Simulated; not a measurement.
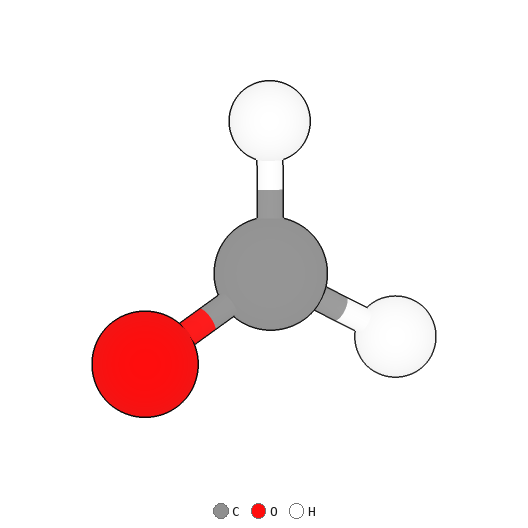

Computed geometry: PBE0-D4/def2-TZVP optimisation. No frequency run is at hand to confirm it as a minimum. Properties computed with RKS PBE0-D4/def2-TZVPPD.

> Give the HOMO–LUMO gap at this level.

6.50 eV.

> Give the HOMO energy (Kohn–Sham orbital) at this level.

−7.86 eV.

Time and hardware: the PBE0-D4/def2-TZVPPD run behind this (4 atoms in its input) took 0.65 s of wall time on 2 threads (processor not recorded). The program was a development build.
